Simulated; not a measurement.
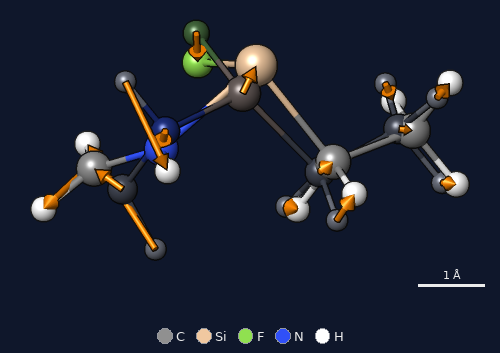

A relaxation of C3H8FNSi. The starting structure is drawn faded, the final one solid; orange arrows show the displacements, at their true length. The two geometries are superimposed by the best rigid fit.

The picture is a ball-and-stick view, seen at a tilt.

The run was meant to prepare an end point of a later path (hydrogen shift) calculation, from a guessed geometry; whether the relaxed structure still is that end point isn't judged here.

All numbers below come from RHF/6-31G.

Input file:
```yaml
crystal:
  periodic: [false, false, false]
  atoms:
    - { symbol: C, position_ang: [-1.4861, -0.3807, -1.6181] }
    - { symbol: C, position_ang: [-0.5058, 0.3498, -0.7474] }
    - { symbol: Si, position_ang: [-0.1864, -0.5107, 0.8783] }
    - { symbol: F, position_ang: [0.6442, -1.9113, 0.6203] }
    - { symbol: C, position_ang: [1.7861, 0.6773, 1.4231] }
    - { symbol: "N", position_ang: [0.5854, 0.3157, 2.0776] }
    - { symbol: H, position_ang: [-2.479, -0.4054, -1.1243] }
    - { symbol: H, position_ang: [-1.6369, 0.2478, -2.563] }
    - { symbol: H, position_ang: [-1.2135, -1.3321, -1.8577] }
    - { symbol: H, position_ang: [-0.8398, 1.3745, -0.5128] }
    - { symbol: H, position_ang: [0.4269, 0.4379, -1.284] }
    - { symbol: H, position_ang: [1.7185, 1.4648, 0.6967] }
    - { symbol: H, position_ang: [2.4308, -0.075, 1.1365] }
    - { symbol: H, position_ang: [0.7427, -0.2818, 2.9036] }
basis:
  gaussian: { orbitals: "6-31G" }
hamiltonian:
  xc: hf
relax:
  f_tol: 0.02
  max_steps: 50
```

Command:
```bash
dft run input.yaml --threads 1 --pin off --max-ram 2048MiB --backend cpu --events-out ev --progress --plain --runs-dir out
```

**What happened in the run?**

Over 25 accepted moves (28 points after the start) the energy falls by 393.2 kJ/mol. Largest force component: 6.2 eV/Å at the start, 0.01 eV/Å at the end. The line search rejected the trial steps at points 18, 20, 23 of the run, counted from 0. The atom that moves furthest after the best rigid fit is H12 (2.15 Å). By element the largest moves are H 2.15 Å, F 0.62 Å, C 0.57 Å, Si 0.49 Å, N 0.47 Å. Near-neighbour distances that change, for instance: Si3–C5 2.366 → 2.959 Å, Si3–N6 1.648 → 2.060 Å, C5–N6 1.414 → 1.266 Å, Si3–F4 1.649 → 1.745 Å. Bond angles that change, for instance: C2–Si3–N6 118.9° → 92.3°, Si3–N6–C5 100.9° → 124.0°, F4–Si3–N6 107.7° → 86.4°. The run took 68 s on 1 thread of Arm Neoverse V2 (shared host), peak memory 0.16 GiB.
